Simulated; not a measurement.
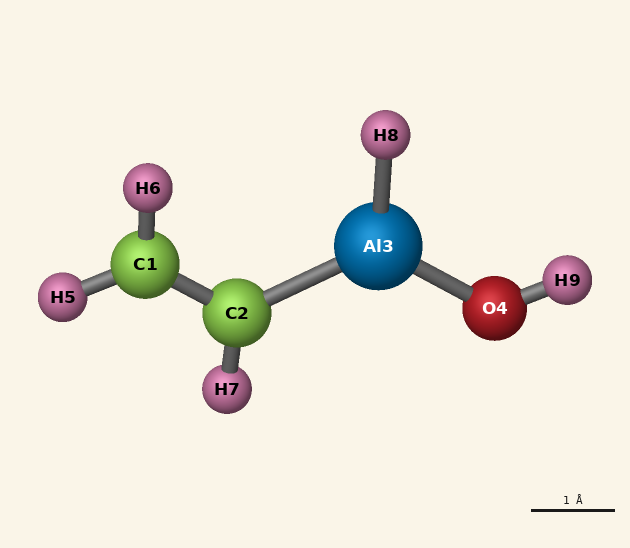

Orthographic view with a scale bar. The computed structure is the end point of a PBE0-D4/def2-TZVP optimisation. No frequency run is at hand to confirm it as a minimum.

Reconstruct the coordinates (Å) as seen: x to the right, y up, z towards the viewer, origin at the mean of the atomic positions.

```xyz
9
C2H5AlO
C   -1.80   0.06   0.17
C   -0.69  -0.53  -0.28
Al   1.02   0.28   0.10
O    2.43  -0.48  -0.48
H   -2.80  -0.34  -0.01
H   -1.77   0.98   0.75
H   -0.81  -1.45  -0.85
H    1.11   1.62   0.94
H    3.31  -0.13  -0.33
```

The PBE0-D4/def2-TZVP relaxation behind this (9 atoms in its input) took 44 s of wall time on 2 threads of Arm Neoverse V1. The host was shared with other jobs. The program was a development build.
